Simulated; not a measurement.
## MgO2: single-point calculation

The run: single-point calculation of MgO2 (6 atoms in the cell). Method and program: DFT r2SCAN, scalar-relativistic, plane waves, PAW, spin-polarised.

The structure was built on a prototype by a generator; it need not be a known phase. It belongs to a series of runs on one base structure; here: CaCl2 type (Pnnm, No. 58). Figures and captions count atoms from 1; the log counts them from 0 in places.

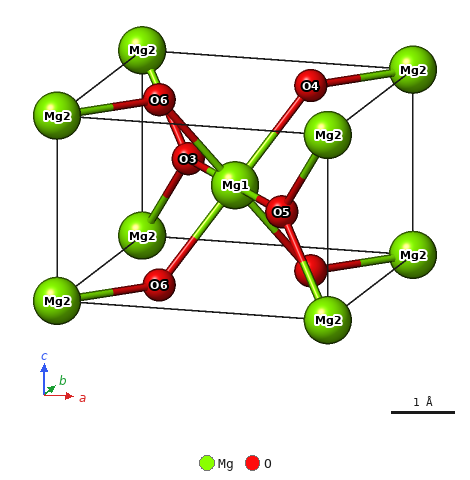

The structure (ball-and-stick view of the cell of the calculation, seen slightly off an axis; atoms are numbered from 1 in the order of the input). An atom can appear more than once, as a periodic image.

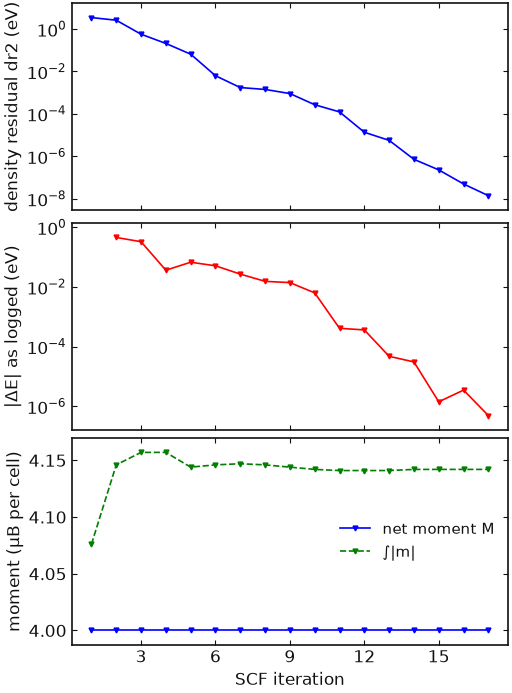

Convergence of the self-consistent field: density residual dr2, size of the energy change and magnetic moment against the SCF iteration. The residual falls at every step. The net moment stays at 4.0 μB per cell.

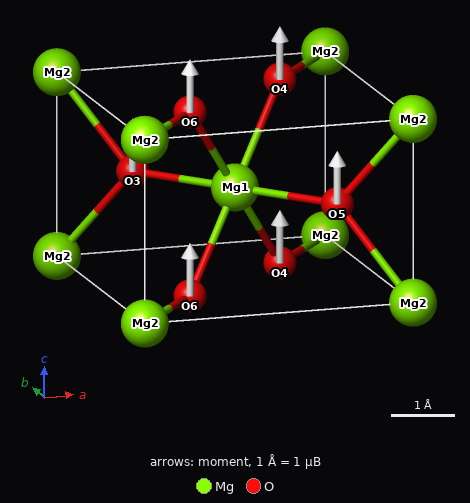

Magnetic moments of the sites as white arrows (ball-and-stick view of the cell of the calculation, seen slightly off an axis; atoms are numbered from 1 in the order of the input); small moments hardly show. The run is collinear, so the axis drawn is arbitrary. Site moments: all 4 O atoms (0.88 μB). They are counted near the atoms and needn't add up to the moment of the cell.

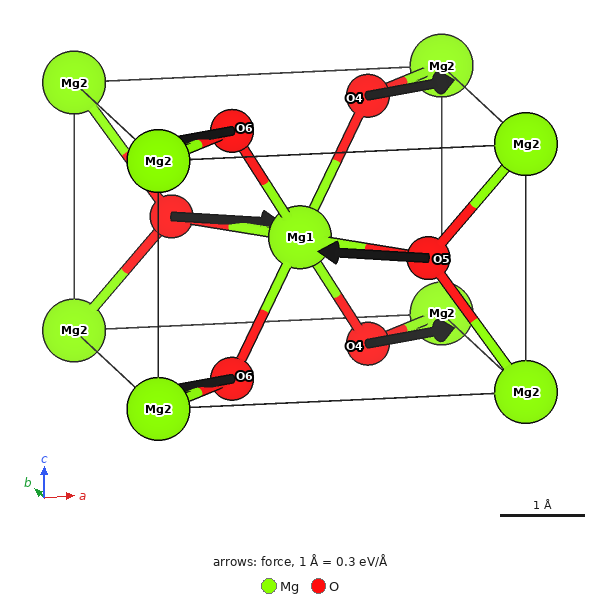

Forces on the atoms as black arrows (ball-and-stick view of the cell of the calculation, seen slightly off an axis; atoms are numbered from 1 in the order of the input). The largest act on all 4 O atoms (0.42 eV/Å). The geometry is not a stationary point of this energy.

These pictures come from the run below.

**Input**
```yaml
crystal:
  lattice:
    - [4.5197542724, 0.0, 0.0]
    - [0.0, 4.6573749955, 0.0]
    - [0.0, 0.0, 3.0421422987]
  atoms:
    - { symbol: Mg, position: [0.5, 0.5, 0.5] }
    - { symbol: Mg, position: [0.0, 0.0, 0.0] }
    - { symbol: O, position: [0.225, 0.825, 0.5], spin: 1.0 }
    - { symbol: O, position: [0.725, 0.675, 0.0], spin: 1.0 }
    - { symbol: O, position: [0.775, 0.175, 0.5], spin: 1.0 }
    - { symbol: O, position: [0.275, 0.325, 0.0], spin: 1.0 }
basis:
  ecutwfc: 500
kpoints:
  mp_grid: { grid: [4, 4, 6] }
hamiltonian:
  xc: r2scan
scf:
  occupations: { method: gaussian, width: 0.1 }
  lower_state_search: "off"
output:
  forces: true
  stress: true
  eigenvalues: true
  populations: true
magnetization:
  spin_polarized: true
```

Launch command:
```bash
dft run input.yaml --threads 1 --pin off --max-ram 3072MiB --backend cpu --events-out ev --progress --plain --runs-dir out
```

**Output**
```
Engine: dft, aarch64-unknown-linux-gnu
Pseudopotentials: kind: paw
Pseudopotential: Mg, paw, valence charge 10, recommended cutoff 500 eV (meta_gga), Mg.paw
Pseudopotential: O, paw, valence charge 6, recommended cutoff 500 eV (meta_gga), O.paw
Functional definition: r2SCAN
  parameter k0 = 0.174
  parameter k1 = 0.065
  parameter a1 = 4.9479
  exchange = r2scan_x(k0 = k0, k1 = k1, a1 = a1)
  correlation = r2scan_c
Crystal: 6 atoms, lattice volume = 64.038 Å³
Basis set: ecut = 500 eV, 1627 PW (Γ), exchange–correlation on 144×144×96 points (64 copies of the dense FFT grid, shifted against one another)
Bands: 30, of which v1, the nominal top of the filled ones, is band 22 counted from 1 (21 counted from 0)
Symmetry: 8 space group operations
Space group: Pnnm (ITA 58), of the structure as read, at distance tolerance 4.0e-5 Å
Magnetic group: BNS 58.393 (UNI 491), of the structure as read, at distance tolerance 4.0e-5 Å
k-points: 36 of 96
Non-local potential: Mg, projectors of the file, l = 0: 3, l = 1: 2, l = 2: 1
Non-local potential: O, projectors of the file, l = 0: 2, l = 1: 2, l = 2: 1
PAW form: soft (Blöchl's): semilocal exchange-correlation on the pseudo side does not see the compensation charge
PAW frozen core: Mg, regenerated for the run's functional (the file was generated under x = pbe(κ = 0.804, μ = 0.2195149727645171), c = pbe(β = 0.06672455060314922))
PAW frozen core: O, regenerated for the run's functional (the file was generated under x = pbe(κ = 0.804, μ = 0.2195149727645171), c = pbe(β = 0.06672455060314922))
PAW one-centre angular grid: Mg, 302 points (default); XC on 224 Gauss nodes
PAW one-centre angular grid: O, 302 points (default); XC on 160 Gauss nodes
Initial density: superposition of atomic densities (chi_scale 0.1, normalization cell, long waves kept (reshape's long-wave potential 0.00 eV rms))
Starting moments: Σ|m| = 4 μB on 4 of 6 sites
Initial wavefunctions: pseudopotential atomic-orbital guess
Functional: x = r2scan, c = r2scan; τ floored in thin density (d = 2e-4 eV/Å³)
SCF iter   1: F=-6122.685065 eV  HF=-6123.584659 eV  |F-HF|=9.00e-1  |Δ(HF+E_count)|=         —  Δρ=6.89e-2 (↑3.85e-2 ↓6.89e-2)  dr2=3.45e0  dr2_τ=7.32e-2  dr2_m=5.31e-1  M=4.000 μB ∫|m|=4.076 μB  β_m=1.00  ethr=3.10e-3  ⟨swp⟩=5.9  Hψ=9565  notcnv=0
preconditioner: auto → Kerker (q_TF=auto, 2.563 Å⁻¹)  [metal: Δε(μ)=0.017 eV  Ē_g=17.050 eV  σ=0.100 eV  W_gap=0.10  n_scr=18 (ndim 8)  ℏωp=24.6 eV  f_vac=0.000  D(μ)=3.80/eV (n_scr^D=38)]
spin=Collinear: Kerker preconditioning applied to the charge; magnetization (m = ρ↑ − ρ↓) channel mixes plain (no charge-response kernel on spin).
SCF iter   2: F=-6123.378772 eV  HF=-6124.038036 eV  |F-HF|=6.59e-1  |Δ(HF+E_count)|=   4.53e-1  Δρ=4.92e-2 (↑3.26e-2 ↓4.92e-2)  dr2=2.59e0  dr2_τ=1.01e-2  dr2_m=8.18e-2  M=4.000 μB ∫|m|=4.146 μB  β_m=1.00  ethr=3.10e-3  ⟨swp⟩=2.1  Hψ=4382  notcnv=0  defer=219  κ⁻¹=1.0e0(r=1)
SCF iter   3: F=-6123.847345 eV  HF=-6123.712108 eV  |F-HF|=1.35e-1  |Δ(HF+E_count)|=   3.26e-1  Δρ=1.87e-2 (↑1.02e-2 ↓1.87e-2)  dr2=5.67e-1  dr2_τ=2.63e-3  dr2_m=2.38e-2  M=4.000 μB ∫|m|=4.157 μB  β_m=1.00  ethr=3.10e-3  ⟨swp⟩=3.1  Hψ=4415  notcnv=0  defer=221  κ⁻¹=6.2e-2(r=2)
SCF iter   4: F=-6123.901015 eV  HF=-6123.748314 eV  |F-HF|=1.53e-1  |Δ(HF+E_count)|=   3.62e-2  Δρ=9.14e-3 (↑7.37e-3 ↓9.14e-3)  dr2=2.08e-1  dr2_τ=7.90e-4  dr2_m=5.81e-3  M=4.000 μB ∫|m|=4.157 μB  β_m=0.30  ethr=1.29e-3  ⟨swp⟩=3.0  Hψ=3677  notcnv=0  defer=219  κ⁻¹=5.2e-3(r=3)
SCF iter   5: F=-6123.902678 eV  HF=-6123.815276 eV  |F-HF|=8.74e-2  |Δ(HF+E_count)|=   6.70e-2  Δρ=1.11e-2 (↑1.11e-2 ↓7.63e-3)  dr2=6.49e-2  dr2_τ=1.91e-3  dr2_m=4.56e-3  M=4.000 μB ∫|m|=4.144 μB  β_m=1.00  ethr=4.73e-4  ⟨swp⟩=2.6  Hψ=4334  notcnv=0  defer=225  κ⁻¹=5.5e-4(r=4)
SCF iter   6: F=-6123.923375 eV  HF=-6123.866034 eV  |F-HF|=5.73e-2  |Δ(HF+E_count)|=   5.08e-2  Δρ=3.93e-3 (↑3.93e-3 ↓1.65e-3)  dr2=6.25e-3  dr2_τ=2.25e-4  dr2_m=1.84e-3  M=4.000 μB ∫|m|=4.146 μB  β_m=1.00  ethr=1.48e-4  ⟨swp⟩=2.3  Hψ=4348  notcnv=0  defer=228  κ⁻¹=3.8e-4(r=5)
SCF iter   7: F=-6123.925918 eV  HF=-6123.892881 eV  |F-HF|=3.30e-2  |Δ(HF+E_count)|=   2.68e-2  Δρ=1.52e-3 (↑1.25e-3 ↓1.52e-3)  dr2=1.73e-3  dr2_τ=4.64e-5  dr2_m=3.29e-4  M=4.000 μB ∫|m|=4.147 μB  β_m=1.20  ethr=1.42e-5  ⟨swp⟩=2.2  Hψ=2977  notcnv=0  defer=224
Mixer restart at iter 7: flushing history
spin-set hold released at iteration 7 (site moments contracting): the magnetisation degrees of freedom join the quasi-Newton model from the next iteration; the mixer history was flushed
SCF iter   8: F=-6123.927189 eV  HF=-6123.908177 eV  |F-HF|=1.90e-2  |Δ(HF+E_count)|=   1.53e-2  Δρ=1.16e-3 (↑8.17e-4 ↓1.16e-3)  dr2=1.41e-3  dr2_τ=2.55e-5  dr2_m=5.55e-5  M=4.000 μB ∫|m|=4.146 μB  β_m=1.20  ethr=3.94e-6  ⟨swp⟩=2.0  Hψ=3083  notcnv=0  defer=224  κ⁻¹=1.0e0(r=1)
SCF iter   9: F=-6123.928016 eV  HF=-6123.922073 eV  |F-HF|=5.94e-3  |Δ(HF+E_count)|=   1.39e-2  Δρ=6.48e-4 (↑6.24e-4 ↓6.48e-4)  dr2=9.02e-4  dr2_τ=1.14e-5  dr2_m=9.19e-7  M=4.000 μB ∫|m|=4.144 μB  β_m=1.20  ethr=3.21e-6  ⟨swp⟩=2.0  Hψ=3436  notcnv=0  defer=219  κ⁻¹=1.3e-1(r=2)
SCF iter  10: F=-6123.928368 eV  HF=-6123.928359 eV  |F-HF|=8.27e-6  |Δ(HF+E_count)|=   6.29e-3  Δρ=2.82e-4 (↑2.73e-4 ↓2.82e-4)  dr2=2.68e-4  dr2_τ=1.73e-6  dr2_m=5.29e-6  M=4.000 μB ∫|m|=4.142 μB  β_m=1.20  ethr=2.05e-6  ⟨swp⟩=2.0  Hψ=3446  notcnv=0  defer=219  κ⁻¹=2.7e-2(r=3)
SCF iter  11: F=-6123.928356 eV  HF=-6123.927950 eV  |F-HF|=4.06e-4  |Δ(HF+E_count)|=   4.09e-4  Δρ=2.21e-4 (↑2.21e-4 ↓2.20e-4)  dr2=1.23e-4  dr2_τ=1.68e-6  dr2_m=4.74e-7  M=4.000 μB ∫|m|=4.141 μB  β_m=1.20  ethr=6.10e-7  ⟨swp⟩=2.2  Hψ=3016  notcnv=0  defer=219  κ⁻¹=2.3e-2(r=4)
SCF iter  12: F=-6123.928380 eV  HF=-6123.928311 eV  |F-HF|=6.92e-5  |Δ(HF+E_count)|=   3.61e-4  Δρ=9.56e-5 (↑9.05e-5 ↓9.56e-5)  dr2=1.35e-5  dr2_τ=1.54e-7  dr2_m=2.21e-7  M=4.000 μB ∫|m|=4.141 μB  β_m=1.20  ethr=2.79e-7  ⟨swp⟩=3.0  Hψ=4395  notcnv=0  defer=219  κ⁻¹=2.0e-3(r=5)
SCF iter  13: F=-6123.928387 eV  HF=-6123.928358 eV  |F-HF|=2.93e-5  |Δ(HF+E_count)|=   4.71e-5  Δρ=7.49e-5 (↑5.54e-5 ↓7.49e-5)  dr2=5.60e-6  dr2_τ=7.67e-8  dr2_m=3.79e-7  M=4.000 μB ∫|m|=4.141 μB  β_m=1.20  ethr=3.08e-8  ⟨swp⟩=2.8  Hψ=3743  notcnv=0  defer=219  κ⁻¹=1.7e-3(r=6)
SCF iter  14: F=-6123.928391 eV  HF=-6123.928388 eV  |F-HF|=2.42e-6  |Δ(HF+E_count)|=   3.05e-5  Δρ=2.57e-5 (↑2.35e-5 ↓2.57e-5)  dr2=7.16e-7  dr2_τ=1.69e-8  dr2_m=5.69e-8  M=4.000 μB ∫|m|=4.142 μB  β_m=1.20  ethr=1.27e-8  ⟨swp⟩=2.0  Hψ=3468  notcnv=0  defer=219  κ⁻¹=6.7e-4(r=7)
SCF iter  15: F=-6123.928391 eV  HF=-6123.928387 eV  |F-HF|=3.79e-6  |Δ(HF+E_count)|=   1.41e-6  Δρ=1.58e-5 (↑1.37e-5 ↓1.58e-5)  dr2=2.27e-7  dr2_τ=7.60e-9  dr2_m=3.58e-9  M=4.000 μB ∫|m|=4.142 μB  β_m=1.20  ethr=1.63e-9  ⟨swp⟩=2.0  Hψ=2868  notcnv=0  defer=219  κ⁻¹=1.1e-4(r=8)
SCF iter  16: F=-6123.928391 eV  HF=-6123.928390 eV  |F-HF|=5.03e-7  |Δ(HF+E_count)|=   3.47e-6  Δρ=6.97e-6 (↑6.97e-6 ↓6.28e-6)  dr2=4.92e-8  dr2_τ=1.26e-9  dr2_m=1.53e-9  M=4.000 μB ∫|m|=4.142 μB  β_m=1.20  ethr=2.27e-10  ⟨swp⟩=10.0  Hψ=10290  notcnv=0  κ⁻¹=5.2e-5(r=8)
SCF iter  17: F=-6123.928391 eV  HF=-6123.928391 eV  |F-HF|=5.10e-8  |Δ(HF+E_count)|=   4.87e-7  Δρ=3.56e-6 (↑3.49e-6 ↓3.56e-6)  dr2=1.38e-8  dr2_τ=4.22e-10  dr2_m=3.76e-10  M=4.000 μB ∫|m|=4.142 μB  ethr=1.12e-10  ⟨swp⟩=4.5  Hψ=7122  notcnv=0
SCF 1 converged in 17 iterations: F = -6123.928391 eV  dr2 = 1.38e-8
  greatest PAW one-centre occupation: 1.000 electrons in one spin orbital (limit 2), on the Mg atom at site 1 (counted from 0), in its partial waves of l = 0
this state was not tested for a lower state beside it, because the mixer in use, unlike msr1, does not test its closes by its own steps (another_mixer; see scf.mixing.algorithm and scf.lower_state_search)
SCF converged after 17 iterations
Magnetization: 4.0000 μB (24.0000 up, 20.0000 down)
Absolute magnetization: 4.1419 μB (∫|ρ↑−ρ↓|, with the PAW one-centre terms)
Spin contamination: 0.0254 ħ² per cell (⟨S²⟩ above its minimum at these occupations)
Per-site moments (μB) at R_I (Å): [(-0.007787129640773441, 0.8079113282052779), (-0.007787129640773357, 0.8079113282052779), (0.878020799795068, 0.8079113282052779), (0.8780207997950682, 0.8079113282052779), (0.8780207997950679, 0.8079113282052779), (0.8780207997950683, 0.8079113282052779)]
Free energy (F): -6123.928391 eV
Harris-Foulkes:  -6123.928391 eV  (|F-HF|=5.10e-8)
Internal energy: -6123.921668 eV  (E = F + TS)
E sigma→0 (E₀):  -6123.925030 eV
Entropy (-TS):   -0.006723 eV (-1.120 meV/atom)
Fermi energy:    3.972827 eV
--- Per-component energies (eV) ---
  E_band       = -767.240931
  E_kinetic    = 852.983273
  E_local      = -4394.585186  (includes V_loc(G=0)·N_el)
  E_nonlocal   = 386.082363
  E_hartree    = 1542.587529
  E_xc         = -346.668733
  E_vxc        = -499.670934  (∫ρ·V_xc dr)
  E_paw        = -1230.440194  (= ΣΔE_a)
  E_vpaw       = -229.829408  (= ΣTr[D̂ρ^β])
  E_aug_tail   = 0.003992  (compensation charges beyond the density's cutoff)
  E_vtau       = 32.601313  (kinetic-family band-sum trace: ∫τ·v_τ [+ j·A + Jᵃ·Aᵃ] dr)
  E_ewald      = -2933.704533
  E_core_change = -0.180180  (= ΣΔE_core)
  E_smearing   = -0.006723  (= −TS)
  E_closure    = -0.000000  (closes the sum)
  Σ components = -6123.928391   (vs F -6123.928391, Δ=0.00e0)
--- Forces (eV/Å), atoms counted from 1 ---
  atom   1  Mg     0.00000000     0.00000000     0.00000000
  atom   2  Mg     0.00000000    -0.00000000     0.00000000
  atom   3  O      0.36680418    -0.20180697     0.00000000
  atom   4  O      0.36680418     0.20180697     0.00000000
  atom   5  O     -0.36680418     0.20180697     0.00000000
  atom   6  O     -0.36680418    -0.20180697     0.00000000
  max |Σ_I F_I| component: 2.78e-17 eV/Å
--- Stress (GPa, compression-positive) ---
       13.414922       0.000000       0.000000
        0.000000      13.666886       0.000000
        0.000000       0.000000      11.920422
  P = ⅓ Tr σ = 13.0007 GPa (130.007 kbar)
--- Band table (eV; the first three rows and the last of 72) ---
  k-point 0 ↑: bands = ["-69.8374", "-69.8363", "-34.9879", "-34.9858", "-34.9554", "-34.9524", "-34.9431", "-34.9383", "-15.4916", "-14.0796", "-14.0377", "-13.8783", "-0.9798", "-0.6834", "0.2765", "0.8300", "1.6044", "1.8714", "2.2945", "2.5242", "2.5789", "3.0905", "3.1179", "3.2445", "12.3219", "16.2134", "16.5373", "16.5984", "18.7037", "19.4257"]
  k-point 1 ↑: bands = ["-69.8367", "-69.8358", "-34.9847", "-34.9827", "-34.9550", "-34.9546", "-34.9523", "-34.9506", "-15.3275", "-14.0428", "-14.0060", "-13.9107", "-0.7619", "-0.4861", "0.4000", "0.9240", "1.2781", "1.7389", "2.0937", "2.2022", "2.2225", "2.6676", "2.9859", "2.9876", "13.1433", "16.9421", "17.2035", "17.2305", "18.6859", "19.5913"]
  k-point 2 ↑: bands = ["-69.8354", "-69.8348", "-34.9777", "-34.9774", "-34.9763", "-34.9752", "-34.9543", "-34.9525", "-14.9067", "-14.0647", "-13.9654", "-13.9435", "-0.1711", "-0.0143", "0.6754", "0.8631", "1.0524", "1.2579", "1.3464", "1.6710", "1.6891", "1.8394", "2.6590", "2.7059", "14.9400", "17.7539", "18.4012", "18.4748", "18.6230", "19.3244"]
  k-point 35 ↓: bands = ["-69.8439", "-69.8439", "-34.9968", "-34.9968", "-34.9855", "-34.9855", "-34.9680", "-34.9680", "-11.9354", "-11.9354", "-11.6721", "-11.6721", "0.1697", "0.1697", "1.1777", "1.1777", "3.4772", "3.4772", "3.4915", "3.4915", "5.7834", "5.7834", "6.1470", "6.1470", "17.2294", "17.2294", "18.3194", "18.3194", "20.4613", "20.4613"]
--- Löwdin populations: 6 sites ---
  site symbol       q [e]    m [muB]
     0     Mg      8.3853    -0.0290
     1     Mg      8.3853    -0.0290
     2      O      6.7619     1.0279
     3      O      6.7619     1.0279
     4      O      6.7619     1.0279
     5      O      6.7619     1.0279
  spilling = 0.004129 (of n_electrons = 44.000000)
```

**Key numbers**

| quantity | value |
| --- | --- |
| outcome | converged |
| space group (tolerance 0.01 Å) | Pnnm (58) |
| electrons treated | 44 |
| free energy | −6123.9284 eV |
| Fermi energy | 3.973 eV |
| gap on the k-point mesh | none (metallic) |
| net moment of the cell | 4.00 μB |
| integrated absolute moment | 4.14 μB |
| pressure | 13.00 GPa |
| largest force (length of the vector) | 0.419 eV/Å |
| hardware | 1 thread of Arm Neoverse V1, 24 GiB of memory available, shared host |
| wall time | 43 s |
| peak memory | 0.53 GiB |

**Notes**

The electronic state found may not be the lowest one. Warnings of the run: the state was not tested for a lower one. The cell is under a pressure of 13.0 GPa at this level, so it is not at its equilibrium volume.
